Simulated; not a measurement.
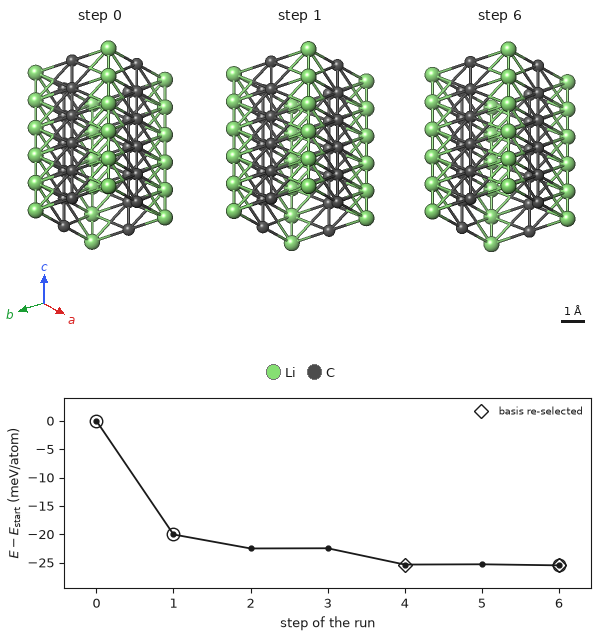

Frames of a relaxation of a crystal of LiC2 (a generated structure, set up in P4/mmm) (coarse preliminary run), marked on the history of the run. Style: ball-and-stick. Shown: the cell of the calculation, repeated 1 × 1 × 5 with one cell outlined, from a free direction.

The calculation used an electronic-structure code, DFT PBE, scalar-relativistic, plane waves, PAW. Set-up: plane-wave cutoff 420 eV; k-point mesh 4 × 4 × 12; occupations gaussian; smearing width 0.1 eV; collinear spin; cell and atoms relaxed; force threshold 0.04 eV/Å; at most 70 steps.

What happens along the run?

No atom moves by more than 0.005 Å relative to the cell. Cell: a = b 4.179 → 4.360 Å (+4.3 %), c 1.383 → 1.373 Å (−0.7 %). Volume +8.1 %. Near-neighbour distances that change, for instance: C–Li 2.089 → 2.180 Å, C–Li 2.506 → 2.577 Å, C–C 1.383 → 1.373 Å, Li–Li 1.383 → 1.373 Å. The space group stays P4/mmm (No. 123). After 4 accepted moves (6 points after the start) the energy has fallen by 25.5 meV per atom. All forces vanish by symmetry, so only the cell relaxes. The pressure goes from 2.97 to 0.06 GPa. The SCF was repeated twice at an unchanged geometry on a basis and grid sized afresh for the cell, which shifted the energy by 2.9 meV per atom at most. Cost: 13 s on 1 thread of Arm Neoverse N1, with other jobs on the host, peak memory 0.27 GiB. Energy changes below include the shifts from bases selected anew. From step 0 to 1: volume +4.5 %, energy −20.0 meV per atom. From step 1 to 6: volume +3.5 %, energy −5.4 meV per atom.

| step | E − E(0), meV/atom | pressure, GPa | volume, Å³/atom | note |
| --- | --- | --- | --- | --- |
| 0 | 0.00 | 2.97 | 8.052 |  |
| 1 | -20.04 | 1.37 | 8.411 |  |
| 2 | -22.50 | 0.51 | 8.608 |  |
| 3 | -22.47 | 0.13 | 8.647 |  |
| 4 | -25.34 | 0.55 | 8.647 | same geometry, new basis |
| 5 | -25.29 | 0.04 | 8.702 |  |
| 6 | -25.48 | 0.06 | 8.702 | same geometry, new basis |

Limits of the set-up: the k-point mesh may be coarse for a cell with partly filled bands.
